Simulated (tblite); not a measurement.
Frequency calculation of C3H11BP2Si

The run: frequency calculation of C3H11BP2Si, SMILES C=C[SiH2]PB(C)P. Method and program: GFN2-xTB harmonic vibrations, gas phase (tblite 0.8.0).

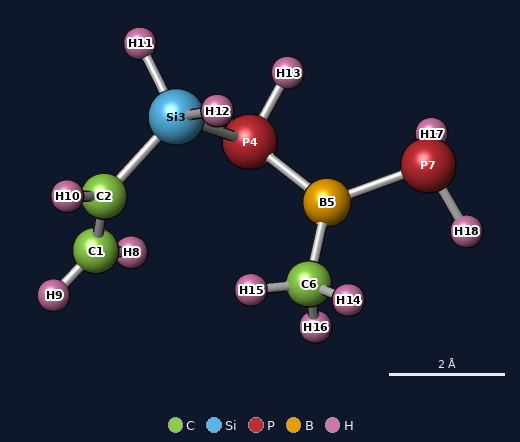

**Figure 1.** The input geometry (ball-and-stick view, seen at a tilt; atoms are numbered from 1 in the order of the input).

Summary:

| quantity | value |
| --- | --- |
| outcome | converged |
| total energy | −543.2734 eV |
| zero-point energy | 78.6450 kcal/mol |
| hardware | 1 CPU thread, shared host |
| peak memory | 0.18 GiB |

Input:
```
{"job": {"kind": "ir", "xc": "GFN2-xTB", "basis": "xTB"}, "charge": 0, "multiplicity": 1}
C     -2.472476    -1.036842    -0.601193
C     -2.568000    -0.081641     0.310319
Si    -1.390787     1.386274     0.434433
P      0.251843     1.038487    -1.043268
B      1.496369     0.058705    -0.058355
C      1.156513    -1.391540     0.468583
P      3.187035     0.819291     0.330884
H     -1.683280    -1.023331    -1.339788
H     -3.162491    -1.865251    -0.660164
H     -3.373425    -0.124380     1.033247
H     -2.034999     2.634384     0.008409
H     -0.949502     1.535142     1.831532
H      0.834360     2.291461    -0.960391
H      1.693305    -1.633393     1.386252
H      0.093569    -1.558755     0.641585
H      1.471434    -2.128888    -0.273032
H      3.460144     1.380741    -0.902674
H      3.981627    -0.294145     0.132685
```

The first line tells a small driver script what to run in tblite; the rest is the geometry in Å.

Launched with:
```bash
OMP_NUM_THREADS=1 python <driver script> task.json out
```

The program's output:
```
mode    cm-1     km/mol
  1      33.9      0.60
  2      44.3      1.15
  3      68.1      0.25
  4      86.2      0.73
  5     104.0      0.90
  6     122.1      0.26
  7     177.7      9.16
  8     197.1      1.36
  9     233.6      0.77
 10     307.3      8.97
 11     349.4      5.41
 12     380.0     13.53
 13     448.4     10.26
 14     493.9     33.73
 15     511.9     35.82
 16     586.1     55.27
 17     622.1    210.97
 18     636.0     25.12
 19     647.1     90.14
 20     710.5     28.89
 21     728.0    239.58
 22     751.6      6.76
 23     774.5    111.99
 24     797.1    156.79
 25     837.3     37.81
 26     922.0     11.64
 27     993.1    135.44
 28     998.6     17.41
 29    1027.1      8.02
 30    1059.6     83.21
 31    1124.7     41.98
 32    1264.3      5.21
 33    1388.6     22.93
 34    1406.6      5.37
 35    1480.6      0.44
 36    1486.6      0.91
 37    1661.4     10.49
 38    2166.2    238.87
 39    2211.5    197.97
 40    2306.1     81.36
 41    2310.0     93.09
 42    2398.1    150.49
 43    2975.7     14.48
 44    2999.7     32.94
 45    3009.2      6.11
 46    3032.7     33.18
 47    3058.4     17.19
 48    3083.9     74.91
```

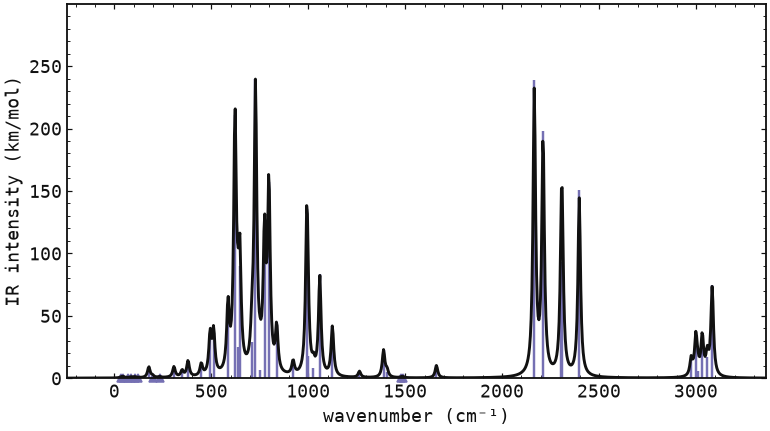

**Figure 2.** Harmonic infrared spectrum, unscaled: sticks (degenerate modes added up, dark ones marked on the axis) with a Lorentzian envelope of 16 cm⁻¹ full width, scaled to the tallest stick. 48 modes from 34 to 3084 cm⁻¹, none imaginary. The strongest line is at 728 cm⁻¹ (240 km/mol).
